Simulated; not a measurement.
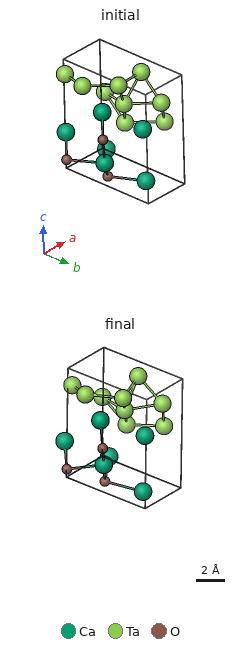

The structure of crystalline Ca$_{2}$Ta$_{3}$O (a generated structure, set up in P1) (coarse preliminary run) before (top) and after (bottom) a relaxation, at one scale.

The picture is a ball-and-stick view of the cell of the calculation, seen from a free direction.

The calculation used DFT PBE, scalar-relativistic, plane waves, PAW.

Input file:
```yaml
crystal:
  lattice:
    - [4.0875175363, 0.0113652742, -0.072003181]
    - [0.0227305483, 7.8087361492, -0.1525363862]
    - [-0.1664393795, -0.1762981935, 9.0899185009]
  atoms:
    - { symbol: Ca, position: [0.491883992, 0.2522987689, 0.0390011825] }
    - { symbol: Ca, position: [0.5014494214, 0.7501307861, 0.0362679187] }
    - { symbol: Ca, position: [1.006289046, 0.4981841562, 0.3357400621] }
    - { symbol: Ca, position: [1.0025810716, 1.0070405881, 0.3328432685] }
    - { symbol: Ta, position: [-0.0228833828, 0.2278367144, 0.6554566534] }
    - { symbol: Ta, position: [-0.0029513512, 0.739516636, 0.659875298] }
    - { symbol: Ta, position: [0.4994708863, 0.503594486, 0.6633384292] }
    - { symbol: Ta, position: [0.4951418602, 1.0019547113, 0.6640366866] }
    - { symbol: Ta, position: [0.0125990442, 1.0090910364, 0.863542135] }
    - { symbol: Ta, position: [0.0019095625, 0.5005692195, 0.86319534] }
    - { symbol: O, position: [0.9962760788, 1.0088184901, 0.0803304775] }
    - { symbol: O, position: [1.0182337711, 0.5009644071, 0.0850889685] }
basis:
  ecutwfc: 420
kpoints:
  mp_grid: { grid: [6, 4, 4] }
hamiltonian:
  xc: pbe
scf:
  occupations: { method: gaussian, width: 0.2 }
  lower_state_search: "off"
output:
  forces: true
  stress: true
  eigenvalues: true
relax:
  adjacent_minimum: "off"
  f_tol: 0.025
  max_steps: 60
  cell: { stress_tol: 0.25 }
```

Run as
```bash
dft run input.yaml --threads 1 --pin off --max-ram 2560MiB --backend cpu --events-out ev --progress --plain --runs-dir out
```

**Describe what moved and what it gained.**

The run was cut off at its time limit before the relaxation converged, so the last structure is only a point on the way. The atom that moves furthest relative to the cell is Ta5 (0.49 Å along [1 1 −2]). Largest moves by element: Ta 0.49 Å, Ca 0.46 Å, O 0.24 Å. The drawn cell changes as follows: a 4.088 → 4.055 Å (−0.8 %), b 7.810 → 7.507 Å (−3.9 %), c 9.093 → 9.121 Å (+0.3 %), α 92.2° → 88.6°, β 92.1° → 89.7°, γ 89.7° → 90.1°; the volume changes by −4.3 %. Some distances before and after: Ta9–Ta10 3.839 → 2.852 Å, Ca2–Ta6 4.037 → 3.316 Å, Ca2–Ta6 (another image) 3.930 → 3.326 Å, Ca3–Ta5 3.665 → 3.173 Å. Among the angles between lasting bonds that change: Ta9–Ta5–Ta10 90.8° → 62.7°, Ta5–Ta10–O12 130.4° → 155.3°, Ta9–Ta6–Ta10 94.1° → 115.1°. The space group stays P1 (No. 1). The energy falls by 84.3 meV per atom in 5 geometry steps. The largest force component goes from 2.4 to 0.65 eV/Å. Pressure: −0.37 GPa at the start and −0.33 GPa at the end. Cost: 7.2 min on 1 thread of Intel(R) Xeon(R) 6975P-C (Granite Rapids), with other jobs on the host, peak memory 1.1 GiB.

Limits of the set-up: without a dispersion correction the spacing of layers or molecules that only dispersion holds together is unreliable.
